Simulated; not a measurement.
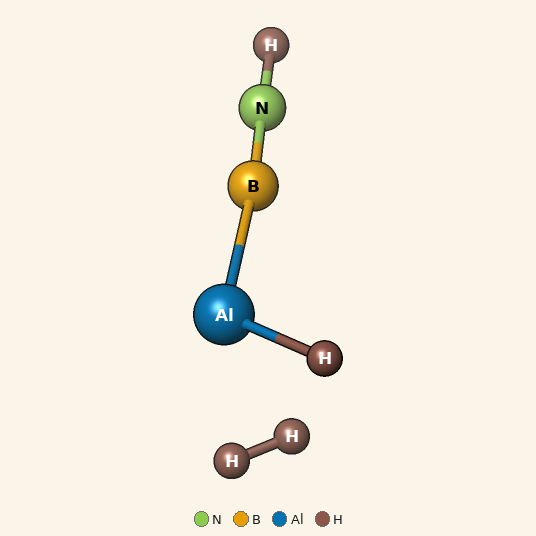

Charge 0, doublet. The computed structure is the end point of a PBE0-D4/def2-TZVP optimisation. No frequency run is at hand to confirm it as a minimum. Properties computed with UKS PBE-D4/def2-TZVPP.

> Give the dispersion correction at this level.

−11.0 kJ/mol.

> What is the ⟨S²⟩ of the determinant?

0.752.

The PBE-D4/def2-TZVPP run behind this (7 atoms in its input) needed 1.9 s of wall time on 2 threads of Arm Neoverse V2. The host was shared, and the program was a development build.
